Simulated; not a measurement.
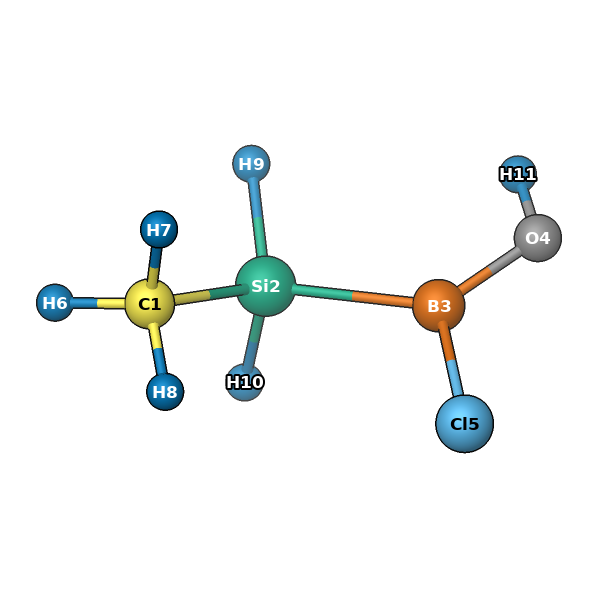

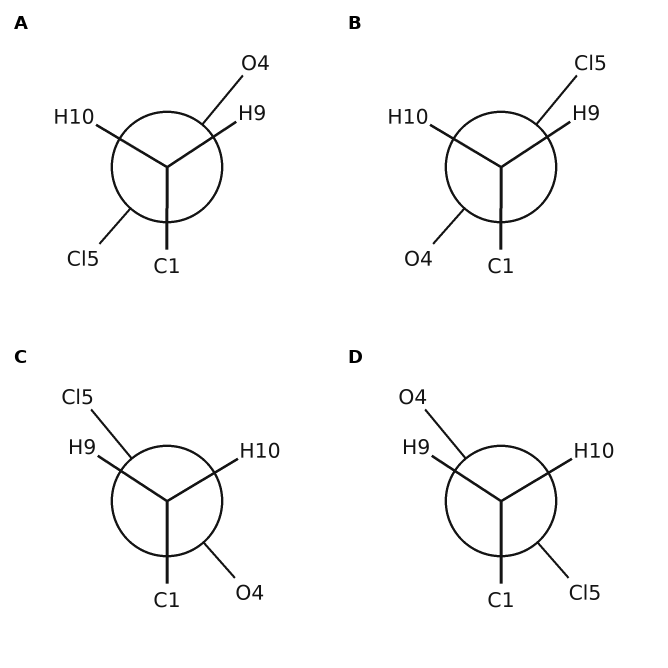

Atoms fade into the background with distance from the viewer. Bonds that would overlap in a projection are set slightly apart. The geometry was computed by an optimisation with PBE-D4/def2-SVP. No frequency run is at hand to confirm it as a minimum.

Which Newman projection shows the view along Si2–B3, with Si2 in front?

Answer. A. The torsion angle C1–Si2–B3–Cl5 is 41°, synclinal (gauche).

The calculation behind this (11 atoms in its input) needed 18 s of wall time on 4 threads of Arm Neoverse V2. The host was shared with other jobs. The program was a development build.
